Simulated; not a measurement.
AlCl₂HO···CH₄

Input

```
crystal:
  periodic: [false, false, false]
  atoms:
    - { symbol: Al, position_ang: [-0.444484, -0.045118, -1.62408] }
    - { symbol: O, position_ang: [0.985887, 1.048698, -1.374943] }
    - { symbol: Cl, position_ang: [-0.13538, -2.052438, -2.210263] }
    - { symbol: Cl, position_ang: [-2.40634, 0.734909, -1.433649] }
    - { symbol: H, position_ang: [0.719698, 0.231879, 0.734462] }
    - { symbol: C, position_ang: [0.25792, -0.325372, 1.55318] }
    - { symbol: H, position_ang: [0.723864, 1.965216, -1.155727] }
    - { symbol: H, position_ang: [-0.133894, 0.383345, 2.306971] }
    - { symbol: H, position_ang: [-0.582941, -0.953967, 1.191157] }
    - { symbol: H, position_ang: [1.01577, -0.987051, 2.012792] }
basis:
  gaussian: { orbitals: cc-pVDZ }
hamiltonian:
  xc: pbe
relax:
  f_tol: 0.03
  max_steps: 50
output:
  orbitals: {}
```

Launched as:

```sh
dft run input.yaml --threads 2 --pin off --max-ram 3072MiB --backend cpu --events-out ev --progress --plain --runs-dir out
```

The fields are those of the relaxed geometry.

Computed with RKS PBE/cc-pVDZ.

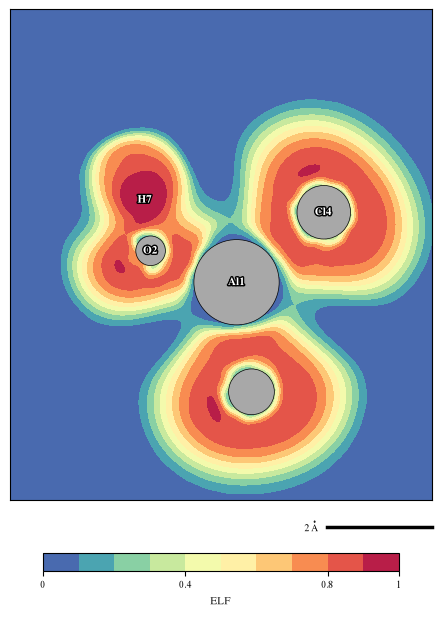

Figure 1. ELF on the plane of atoms Al1, O2 and H7. Grey discs cover the atomic cores.

### Interpret the plot.

The plane passes through Al, O, Cl and H nuclei.
Al–O (1.74 Å): the ELF peaks at about 0.85 in the valence shell of O, 0.6 Å from its nucleus, and is about 0.45 at the midpoint.
Al–Cl (2.13 Å): the ELF peaks at about 0.85 in the valence shell of Cl, 0.8 Å from its nucleus, and is about 0.80 at the midpoint.
O–H (0.98 Å): the ELF climbs to about 1 towards the hydrogen, as it does in any bond to H: a covalent bond by its length.
The ELF also peaks beside Cl3, O2 and Cl4, away from the bonds: lone-pair regions.

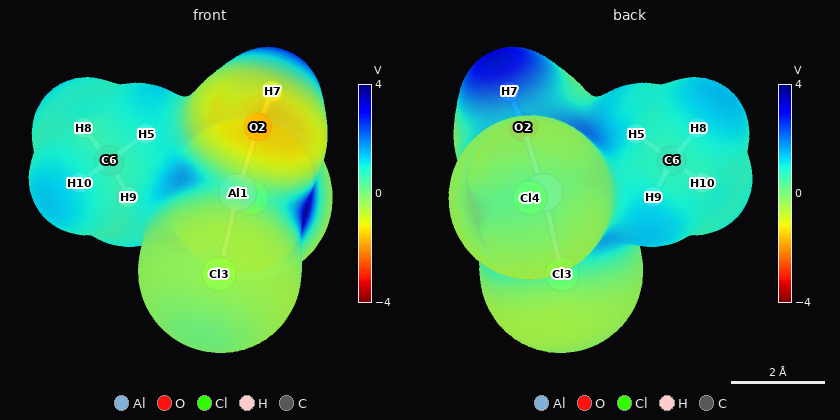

Figure 2. The molecular electrostatic potential painted on the density surface at 0.004 e/bohr³, seen from the front and from behind; the colour scale runs from red (negative) to blue (positive).

### Describe the electrostatic potential map.

The most negative region (about −1.5 V) lies over O2, the most positive (about +3.5 V) over Al1 and H7. Cl4 shows a σ-hole: about +0.2 V at the tip opposite its bond, against about −0.3 V on its flanks. O2 is a likely acceptor of a hydrogen bond.

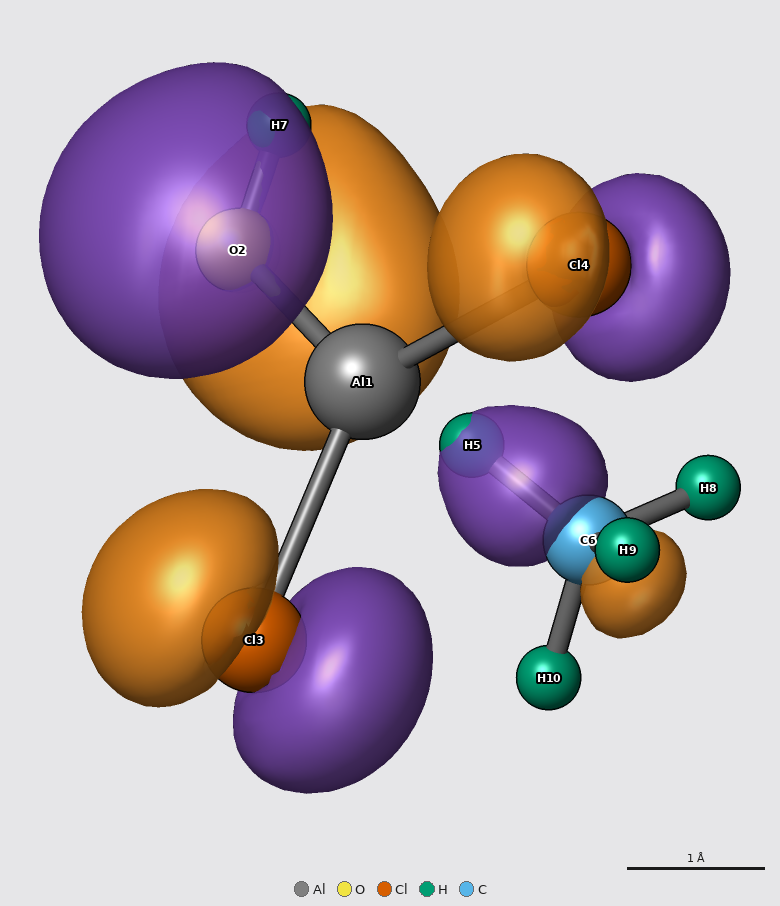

Figure 3. One frontier orbital at ±0.08 Å⁻³ᐟ² (orange and purple are the two phases), seen at an oblique angle.

### Which orbital is it: HOMO or LUMO?

The HOMO, at −7.48 eV. Its weight (Hirshfeld) is mainly on O2 (about 70 %) and Cl3 (about 10 %); largely a lone pair of O2.

Timing: the PBE/cc-pVDZ relaxation behind this (10 atoms in its input) took 30 s of wall time on 2 threads of Arm Neoverse V2, with a peak memory of 0.17 GiB. The host was shared with other jobs. The program was a development build.
